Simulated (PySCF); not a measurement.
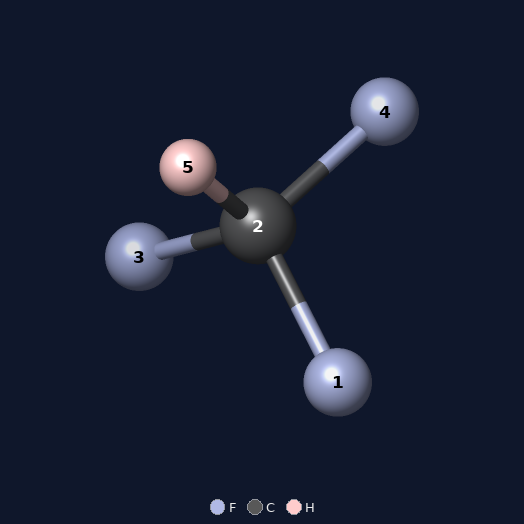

The atoms are numbered. Computed geometry: PBE0-D3(BJ)/def2-SVP optimisation. No frequency run is at hand to confirm it as a minimum.

Question: How are the neighbours of atom 2 arranged?

Answer: C2 has 4 neighbours (F1 at 1.33, F3 at 1.33, F4 at 1.33, H5 at 1.10 Å); the arrangement is tetrahedral.

The PBE0-D3(BJ)/def2-SVP geometry optimisation behind this (5 atoms in its input) needed 9.3 s of wall time on one thread (processor not recorded).
